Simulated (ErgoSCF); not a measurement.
# [P2H3]− (SMILES [PH-]P) at 6 levels

Aim: a comparison of 6 runs (HF/STO-3G, HF/def2-SVP, B3LYP/6-31G*, B3LYP/cc-pVDZ, PBE0/cc-pVDZ, PBE0/def2-SVP) of [P2H3]−. 

Program for the calculation: ErgoSCF 3.8.

## Step 1: The structure to begin with

The species is [P2H3]− (5 atoms), meant as a singlet with charge -1. SMILES: `[PH-]P`. The shape is that of a GFN2-xTB optimisation. This is one conformer, not always the lowest.

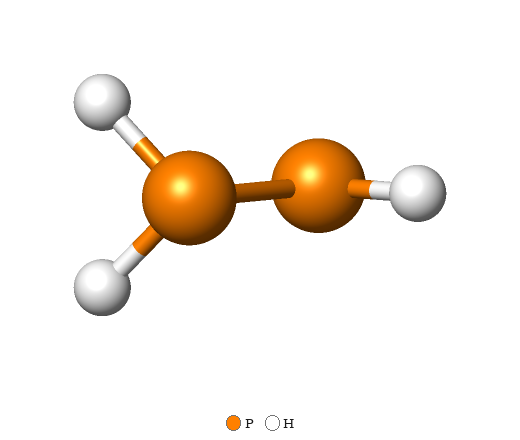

The structure, seen from a chosen angle (phosphorus orange, hydrogen white).

## Step 2: A single-point energy at HF/STO-3G (run 1)

Contents of molecule.xyz:

```xyz
5

P      0.790170    -1.109400     0.143810
P     -0.477530     0.546260     0.076070
H      0.279530    -1.462550     1.364400
H     -0.983870     0.470170    -1.228180
H      0.391690     1.555520    -0.356110
```

Contents of run.inp:

```
set_nthreads("env")
scf.output_mulliken_pop = 1
charge = -1
tmpdir = "."
scf.use_diagonalization = 1
basis = "STO-3G"
scf.max_number_of_iterations = 120
molecule "molecule.xyz"
run "HF"
```

The basis set STO-3G is read from a file made from the Basis Set Exchange's data (not shown).

On the command line:

```sh
$ ergo < run.inp
```

The log of the run:

```text
[...]
INSC SCF_general constructor, number of basis functions: 21
[...]
INSC Energy   1 =       -628.98296958748
[...]
INDE E_LUMO =          0.73114748441
[...]
INSC Energy  10 =       -675.33556594532  ( diff     -0.000000000004547 )
[...]
RESC CONVERGED after  10 iterations.
RESC FINAL ENERGY:       -675.33556594532
[...]
INSC SCF: dipole_moment_x [atomic units] =      -0.69602931
INSC SCF: dipole_moment_y [atomic units] =       1.08436703
INSC SCF: dipole_moment_z [atomic units] =      -0.26149598
[...]
```

Wall time 0.87 s (1 thread of Arm Neoverse V2, shared host); peak memory 0.26 GiB.

## Step 3: The energy at HF/def2-SVP (run 2)

Contents of run.inp:

```
# H3P2, HF
set_nthreads("env")
molecule_inline
P      1.49320489    -2.09646216     0.27176151
P     -0.90240092     1.03228179     0.14375147
H      0.52823514    -2.76381894     2.57834232
H     -1.85924484     0.88849253    -2.32092383
H      0.74018683     2.93950678    -0.67295037
EOF
tmpdir = "."
charge = -1
basis = "def2-SVP"
scf.use_diagonalization = 1
scf.max_number_of_iterations = 120
scf.output_mulliken_pop = 1
spin_polarization = 0
run "HF"
```

The basis set def2-SVP is read from a file made from the Basis Set Exchange's data (not shown).

On the command line:

```sh
$ ergo run.inp
```

The log of the run:

```text
[...]
INSC SCF_general constructor, number of basis functions: 51
[...]
INSC Energy   1 =       -344.65792751059
[...]
INDE E_LUMO =          0.37459791265
[...]
INSC Energy  14 =       -682.97342908956  ( diff     -0.000000000019099 )
[...]
RESC CONVERGED after  14 iterations.
RESC FINAL ENERGY:       -682.97342908956
[...]
INSC SCF: dipole_moment_x [atomic units] =      -0.76290021
INSC SCF: dipole_moment_y [atomic units] =       1.14929030
INSC SCF: dipole_moment_z [atomic units] =      -0.24031925
[...]
```

It took 4.8 s on 1 thread of Arm Neoverse V2, shared host; peak memory 0.26 GiB.

Runs 3 to 5 aren't shown in full; the table further down has their settings and results.

## Step 4: The energy at PBE0/def2-SVP (run 6)

Contents of job.ego:

```
set_nthreads(1)
basis = "def2-SVP"
scf.use_diagonalization = 1
scf.max_number_of_iterations = 120
XC.angint = 41
charge = -1
XC.sparse_mode = 0
tmpdir = "."
XC.radint = 1e-11
scf.output_mulliken_pop = 1
molecule_inline
P  1.49320489 -2.09646216 0.27176151
P  -0.90240092 1.03228179 0.14375147
H  0.52823514 -2.76381894 2.57834232
H  -1.85924484 0.88849253 -2.32092383
H  0.74018683 2.93950678 -0.67295037
EOF
run "PBE0"
```

The basis set def2-SVP is read from a file made from the Basis Set Exchange's data (not shown).

On the command line:

```sh
$ ergo job.ego
```

The log of the run:

```text
[...]
INDF Weighted mixed functional:
[...]
INSC Energy   1 =       -351.95554463042
[...]
INDE E_LUMO =          0.25064646064
[...]
INSC Energy  15 =       -684.02016202497  ( diff      0.000000000001364 )
[...]
RESC CONVERGED after  15 iterations.
RESC FINAL ENERGY:       -684.02016202497
[...]
INSC SCF: dipole_moment_x [atomic units] =      -0.68406131
INSC SCF: dipole_moment_y [atomic units] =       1.05292879
INSC SCF: dipole_moment_z [atomic units] =      -0.24412016
[...]
```

Wall time 7.2 s (1 thread of Arm Neoverse V2, shared host); peak memory 0.26 GiB.

## Step 5: The series

| run | level | integration grid | radint | energy (Eh) | wall time |
| --- | --- | --- | --- | --- | --- |
| 1 | HF/STO-3G | – | – | -675.335566 | 0.87 s |
| 2 | HF/def2-SVP | – | – | -682.973429 | 4.8 s |
| 3 | B3LYP/6-31G* (spherical functions) | Turbo | 1e-11 | -684.494563 | 7.5 s |
| 4 | B3LYP/cc-pVDZ | Turbo | 1e-11 | -684.532943 | 21 s |
| 5 | PBE0/cc-pVDZ | Turbo | 1e-11 | -684.237188 | 23 s |
| 6 | PBE0/def2-SVP | Turbo | 1e-11 | -684.020162 | 7.2 s |

## Step 6: Summary of results

```
           quantity          value
run 6: total energy  -684.02016 Eh
```

What this shows: Totals of different functionals can't be ranked against each other. In run 1 the basis is minimal, so the values are rough. All runs together took 64 s, the longest 23 s.
